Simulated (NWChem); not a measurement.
Run report: CH8GeOSi, energy and gradient calculation (part 1 of 2)

CH8GeOSi, SMILES C[SiH2][O][GeH3], computed with SVWN5/6-31G**, RKS (NWChem 7.3.0).

The geometry comes from this level: PBE0-D4/def2-TZVP.

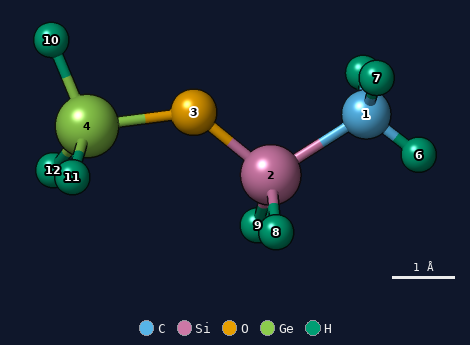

Figure 1. The input geometry (ball-and-stick view, seen on its broad side; atoms are numbered from 1 in the order of the input). Sticks mark near contacts.

### Results in brief

| quantity | value |
| --- | --- |
| outcome | converged |
| total energy | −2479.104263 hartree |
| basis functions | 118 |
| largest force | 0.571 eV/Å |
| dipole moment | 0.41 D |
| hardware | 1 thread of Intel Xeon (Sapphire Rapids), 16 GiB of memory available, shared host |
| wall time | 50 s |
| peak memory | 0.12 GiB |

### Input
```
start ch8geosi
title "CH8GeOSi"
memory 2200 mb

geometry units angstroms noautosym nocenter noautoz
C        0.578900       1.922500      -1.001900
Si       0.789500       0.344300      -0.045000
O       -0.668400      -0.389000       0.096300
Ge      -1.218700      -1.893600       0.857300
H        0.183800       1.721100      -2.000200
H        1.539700       2.432900      -1.110900
H       -0.110600       2.597600      -0.490000
H        1.349600       0.628400       1.309400
H        1.749400      -0.562200      -0.741900
H       -2.727900      -1.959000       0.597000
H       -0.907500      -1.824900       2.362100
H       -0.480800      -3.073400       0.201900
end

basis "ao basis" spherical bse
* library 6-31G**
end

dft
xc slater vwn_5
grid fine
convergence energy 1e-08
iterations 100
mulliken
noprint "final vectors analysis"
end

task dft gradient
```

Run as:
```bash
nwchem ch8geosi.nw > ch8geosi.out
```

### Output
```
Northwest Computational Chemistry Package (NWChem) 7.3.0
             --------------------------------------------------------

           Job information
           ---------------

    nwchem branch   = 7.3.0
    use scalapack   = T
    input           = ch8geosi.nw
    prefix          = ch8geosi.
    data base       = ./ch8geosi.db
    status          = startup
    nproc           =        1

           Memory information
           ------------------

    heap     =     72089598 doubles =      550.0 Mbytes
    stack    =     72089595 doubles =      550.0 Mbytes
    global   =    144179200 doubles =     1100.0 Mbytes (distinct from heap & stack)
    total    =    288358393 doubles =     2200.0 Mbytes
    verify   = yes
    hardfail = no

           Directory information
           ---------------------

  0 permanent = .
  0 scratch   = .

                                NWChem Input Module
                                -------------------

                                     CH8GeOSi
                                     --------

 Scaling coordinates for geometry "geometry" by  1.889725989
 (inverse scale =  0.529177249)

                             Geometry "geometry" -> ""
                             -------------------------

 Output coordinates in angstroms (scale by  1.889725989 to convert to a.u.)

  No.       Tag          Charge          X              Y              Z
 ---- ---------------- ---------- -------------- -------------- --------------
    1 C                    6.0000     0.57890000     1.92250000    -1.00190000
    2 Si                  14.0000     0.78950000     0.34430000    -0.04500000
    3 O                    8.0000    -0.66840000    -0.38900000     0.09630000
    4 Ge                  32.0000    -1.21870000    -1.89360000     0.85730000
    5 H                    1.0000     0.18380000     1.72110000    -2.00020000
    6 H                    1.0000     1.53970000     2.43290000    -1.11090000
    7 H                    1.0000    -0.11060000     2.59760000    -0.49000000
    8 H                    1.0000     1.34960000     0.62840000     1.30940000
    9 H                    1.0000     1.74940000    -0.56220000    -0.74190000
   10 H                    1.0000    -2.72790000    -1.95900000     0.59700000
   11 H                    1.0000    -0.90750000    -1.82490000     2.36210000
   12 H                    1.0000    -0.48080000    -3.07340000     0.20190000

      Atomic Mass
      -----------

      C                 12.000000
      Si                27.976930
      O                 15.994910
      Ge                73.921900
      H                  1.007825

 Effective nuclear repulsion energy (a.u.)     349.2860729868

            Nuclear Dipole moment (a.u.)
            ----------------------------
        X                 Y               Z
 ---------------- ---------------- ----------------
   -55.2244074273   -89.5569491878    40.9881566923

            XYZ format geometry
            -------------------
    12
 geometry
 C                     0.57890000     1.92250000    -1.00190000
 Si                    0.78950000     0.34430000    -0.04500000
 O                    -0.66840000    -0.38900000     0.09630000
 Ge                   -1.21870000    -1.89360000     0.85730000
 H                     0.18380000     1.72110000    -2.00020000
 H                     1.53970000     2.43290000    -1.11090000
 H                    -0.11060000     2.59760000    -0.49000000
 H                     1.34960000     0.62840000     1.30940000
 H                     1.74940000    -0.56220000    -0.74190000
 H                    -2.72790000    -1.95900000     0.59700000
 H                    -0.90750000    -1.82490000     2.36210000
 H                    -0.48080000    -3.07340000     0.20190000

 ==============================================================================
                                internuclear distances
 ------------------------------------------------------------------------------
       center one      |      center two      | atomic units |  angstroms
 ------------------------------------------------------------------------------
    2 Si               |   1 C                |     3.51038  |     1.85761
    3 O                |   2 Si               |     3.09544  |     1.63804
    4 Ge               |   3 O                |     3.35168  |     1.77363
    5 H                |   1 C                |     2.06428  |     1.09237
    6 H                |   1 C                |     2.06623  |     1.09340
    7 H                |   1 C                |     2.06423  |     1.09234
    8 H                |   2 Si               |     2.82122  |     1.49292
    9 H                |   2 Si               |     2.82122  |     1.49292
   10 H                |   4 Ge               |     2.89672  |     1.53288
   11 H                |   4 Ge               |     2.90673  |     1.53818
   12 H                |   4 Ge               |     2.90672  |     1.53817
 ------------------------------------------------------------------------------
                         number of included internuclear distances:         11
 ==============================================================================

 ==============================================================================
                                 internuclear angles
 ------------------------------------------------------------------------------
        center 1       |       center 2       |       center 3       |  degrees
 ------------------------------------------------------------------------------
    2 Si               |   1 C                |   5 H                |   110.80
    2 Si               |   1 C                |   6 H                |   110.38
    2 Si               |   1 C                |   7 H                |   110.81
    5 H                |   1 C                |   6 H                |   108.23
    5 H                |   1 C                |   7 H                |   108.30
    6 H                |   1 C                |   7 H                |   108.23
    1 C                |   2 Si               |   3 O                |   108.90
    1 C                |   2 Si               |   8 H                |   110.38
    1 C                |   2 Si               |   9 H                |   110.38
    3 O                |   2 Si               |   8 H                |   109.93
    3 O                |   2 Si               |   9 H                |   109.92
    8 H                |   2 Si               |   9 H                |   107.33
    2 Si               |   3 O                |   4 Ge               |   133.86
    3 O                |   4 Ge               |  10 H                |   105.59
    3 O                |   4 Ge               |  11 H                |   108.61
    3 O                |   4 Ge               |  12 H                |   108.60
   10 H                |   4 Ge               |  11 H                |   111.54
   10 H                |   4 Ge               |  12 H                |   111.55
   11 H                |   4 Ge               |  12 H                |   110.73
 ------------------------------------------------------------------------------
                            number of included internuclear angles:         19
 ==============================================================================

 Summary of "ao basis" -> "" (spherical)
 ------------------------------------------------------------------------------
       Tag                 Description            Shells   Functions and Types
 ---------------- ------------------------------  ------  ---------------------
 *                          6-31G**                   on all atoms

                                 NWChem DFT Module
                                 -----------------

                                     CH8GeOSi

                      Basis "ao basis" -> "ao basis" (spherical)
                      -----
  [basis functions not shown]

 Summary of "ao basis" -> "ao basis" (spherical)
 ------------------------------------------------------------------------------
       Tag                 Description            Shells   Functions and Types
 ---------------- ------------------------------  ------  ---------------------
 C                          6-31G**                  6       14   3s2p1d
 Si                         6-31G**                  8       18   4s3p1d
 O                          6-31G**                  6       14   3s2p1d
 Ge                         6-31G**                 12       32   5s4p3d
 H                          6-31G**                  3        5   2s1p

 Summary of "ao basis" -> "ao basis" (spherical)
 ------------------------------------------------------------------------------
       Tag                 Description            Shells   Functions and Types
 ---------------- ------------------------------  ------  ---------------------
 C                          6-31G**                  6       14   3s2p1d
 Si                         6-31G**                  8       18   4s3p1d
 O                          6-31G**                  6       14   3s2p1d
 Ge                         6-31G**                 12       32   5s4p3d
 H                          6-31G**                  3        5   2s1p

  Caching 1-el integrals
  itol2e modified to match energy
  convergence criterion.
  tol_rho modified to match energy
  convergence criterion.

            General Information
            -------------------
          SCF calculation type: DFT
          Wavefunction type:  closed shell.
          No. of atoms     :    12
          No. of electrons :    68
           Alpha electrons :    34
            Beta electrons :    34
          Charge           :     0
          Spin multiplicity:     1
          Use of symmetry is: off; symmetry adaption is: off
          Maximum number of iterations: 100
          AO basis - number of functions:   118
                     number of shells:    56
          Convergence on energy requested:  1.00D-08
          Convergence on density requested:  1.00D-05
          Convergence on gradient requested:  5.00D-04

              XC Information
              --------------
                        Slater Exchange Functional  1.000 local
                      VWN V Correlation Functional  1.000 local
```
